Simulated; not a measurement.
# Bands of 1T-MgBr₂ 4 layers along high-symmetry lines in an electric field

1T-MgBr₂ 4 layers, with a = 3.821 Å in the plane. Calculated with the PBE functional (a plane-wave cutoff of 420 eV and 12 × 12 × 1 k-points). The field stands at right angles to the layer. Each panel has its zero at its own valence-band top.

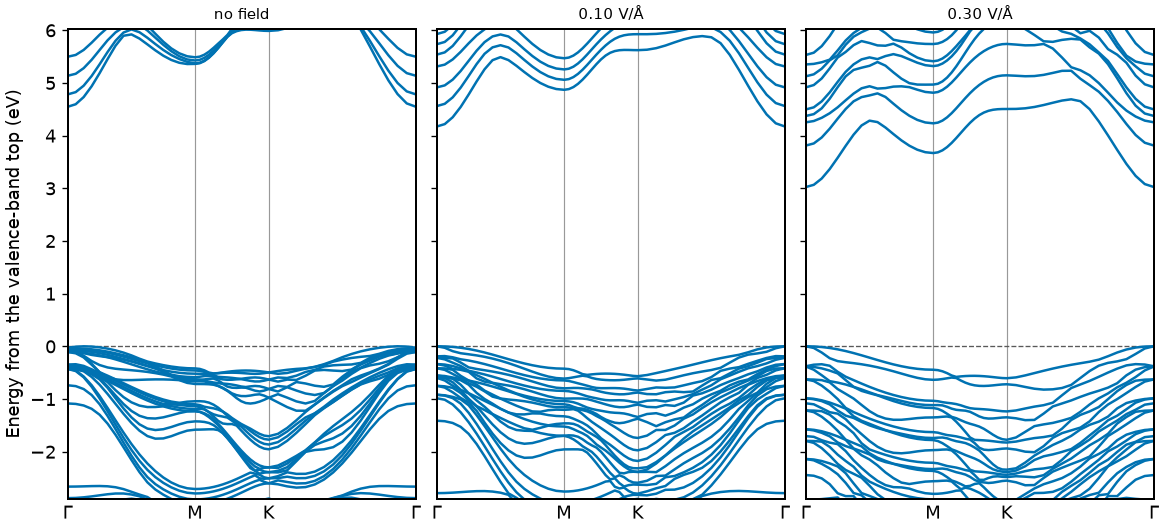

```
   field  gap on the path (eV)  smallest vertical gap (eV)                                     valence top  conduction bottom
no field                  4.55                        4.57  between Γ and K (about 12 % of the way from Γ)                  Γ
0.10 V/Å                  4.17                        4.17                                               Γ                  Γ
0.30 V/Å                  3.02                        3.02                                               Γ                  Γ
```

The gap on this path is largest with no field, 4.55 eV, and smallest with 0.30 V/Å, 3.02 eV. Gaps from PBE tend to fall short of measured ones, often by a third or more. Spin–orbit coupling isn't included.

Run times and hardware (PBE-D3(BJ), MgBr2, 12 atoms, k-mesh 12×12×1, cutoff 420 eV), all on 4 threads of Arm Neoverse V1, shared host:

| run | runs | wall time |
| --- | --- | --- |
| SCF, bands and DOS | 1 | 44 s |
| SCF and bands | 2 | 44 to 49 s each |
